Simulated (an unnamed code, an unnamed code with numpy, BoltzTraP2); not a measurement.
# Mg3PN (invented, started as antiperovskite): electron mobility, acoustic against temperature, fitted and tested on a withheld row

System: Mg3PN (invented, started as antiperovskite), 1 P, 1 N and 3 Mg in the cell, space group Pm-3m. Cell as run: a = 4.106, b = 4.106, c = 4.106 Å, angles 90.0, 90.0, 90.0°, 5 atoms. From the study “Mg3PN (invented, started as antiperovskite): polar coupling, polarons and model mobilities”.

Method: DFT LDA, scalar-relativistic, plane waves, PAW (unnamed code). Settings shared by all rows: cutoff 420 eV. The relaxation-time mobilities include in-scattering, computed again from the inputs after a first pass without it. The continuum model cannot tell whether a carrier traps itself on a few atoms, as holes do in many halides and oxides. Two models stand side by side: the polaron model dresses the carrier and counts polar modes alone, while the relaxation-time model keeps the bare mass and adds acoustic and impurity scattering, so their mobilities need not agree. Hellwarth's formula also reads low where kT is well under the phonon energy, by about 3kT/2ħω. These are closed-form models on parabolic, isotropic bands, good for trends.

Models at n = N_ionised = 1e16 cm^-3; no intervalley or optical deformation scattering.

Computed values, one withheld:

```
temperature (K)  electron mobility, acoustic (cm²/Vs)
            100                                 45200
            150                                 24600
            200                                 16000
            300                                  8690
            400                                  5650
            500                                     ?
            700                                  2440
```

Choose a law, fit it, and give the withheld electron mobility, acoustic (temperature = 500 K).

**Law.** Phonon-limited mobilities often follow a power of the temperature over a limited range, a straight line of ln μ against ln T. Only rows from 200 K up are used. In symbols, ln μ = c0 + c1 ln T, with electron mobility, acoustic in cm²/Vs.

**Fit.** Least squares on 4 rows: the means are 5.88617 for ln T and 8.79735 for ln μ; the sums about the means are Sxx = 0.832076 and Sxy = -1.2487. So c1 = Sxy/Sxx = -1.5007 and c0 = 8.79735 − c1 × 5.88617 = 17.631.

```
temperature (K)    ln T    ln μ  computed      fit  computed − fit
            200  5.2983  9.6803     16000  15992.0             8.0
            300  5.7038  9.0699      8690   8702.0           -12.0
            400  5.9915  8.6394      5650   5650.8            -0.8
            700  6.5511  7.7998      2440   2440.0             0.0
```

The exponent is c1 = -1.5, so μ goes as T^-1.5 over this range. This recovers the T^(−3/2) law that the deformation-potential formula has built in.

**Prediction.** At temperature = 500 K, ln T = 6.2146, the fit gives ln μ = 8.3047, so the law predicts 4043.0 cm²/Vs. The computed value is 4040 cm²/Vs, 3.0 below the prediction (0.1 % of it). The row lies between fitted rows, so this is an interpolation.

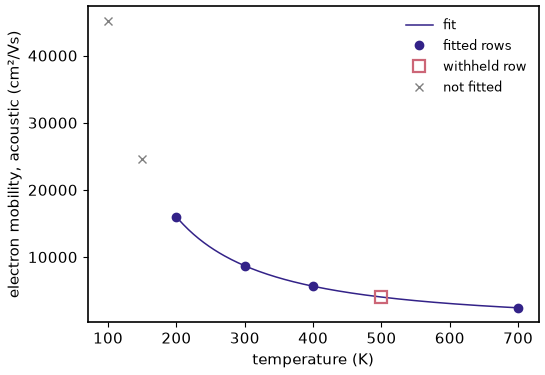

The rows, the fitted law and the withheld row.

Wall times in the study that this comes from, which may hold more runs than are used here (LDA, Mg3PN, 5 atoms), all on 4 threads of Intel Xeon Platinum 8488C (Sapphire Rapids), shared host:

| program | run | k-mesh | cutoff | dense mesh | runs | wall time |
| --- | --- | --- | --- | --- | --- | --- |
| unnamed code | SCF | 4×4×4 | 420 eV | – | 1 | 0.45 s |
| unnamed code | cell relaxation | 6×6×6 | 420 eV | – | 1 | 2.6 s |
| unnamed code | cell relaxation | 8×8×8 | 420 eV | – | 2 | 1.4 to 2.5 s each |
| unnamed code | SCF | 8×8×8 | 420 eV | – | 1 | 0.96 s |
| unnamed code | SCF, dense-mesh levels and bands, from a saved state | 8×8×8 | 420 eV | 12×12×12 | 1 | 2.1 s |
| unnamed code | SCF and states at listed k-points, from a saved state | 8×8×8 | 420 eV | – | 1 | 3.1 s |
| BoltzTraP2 | BoltzTraP2 interpolation and integration | – | – | 12×12×12 | 1 | 4.3 s |
| unnamed code | SCF and states at listed k-points | 6×6×6 | 420 eV | – | 6 | 0.72 to 1.1 s each |
| unnamed code | SCF | 6×6×6 | 420 eV | – | 1 | 0.79 s |
| unnamed code | DFPT phonons | 8×8×8 | 420 eV | – | 1 | 37 s |

[Launcher and loader lines and one remark on files are left out of these logs.]

[Logs are printed without paths, hosts, clocks, repeated set-up lines and the standing remarks that a program may print on its own settings, such as how far it seeks lower states.]

[Hosts, paths, dates, database ids (printed as entryN), source tags and the programs' standing remarks are cut or masked in the printed files.]
